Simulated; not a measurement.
# Where in k electrons pass: Σ11(113) grain boundary in fcc Cu

Electrons pass Σ11(113) grain boundary in fcc Cu along the stacking direction (PBE). Each point is one wave vector in the plane, which is kept on the way through; one spin is counted, at the Fermi level. The mesh has 26 × 26 points.

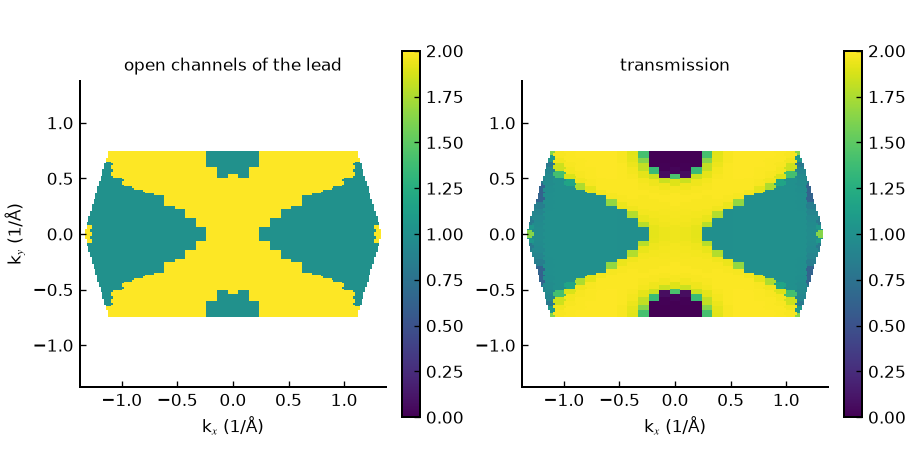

Averaged over the zone the lead offers 1.56 channels a cell and 1.5 pass, 93 %.

Unless a measurement is named, the values are calculated.

Cost of the run (SCF and transmission, PBE, Cu, 40 atoms, k-mesh 10×10×1, cutoff 420 eV): 23 min of wall time on 4 threads of Arm Neoverse V1, shared host.
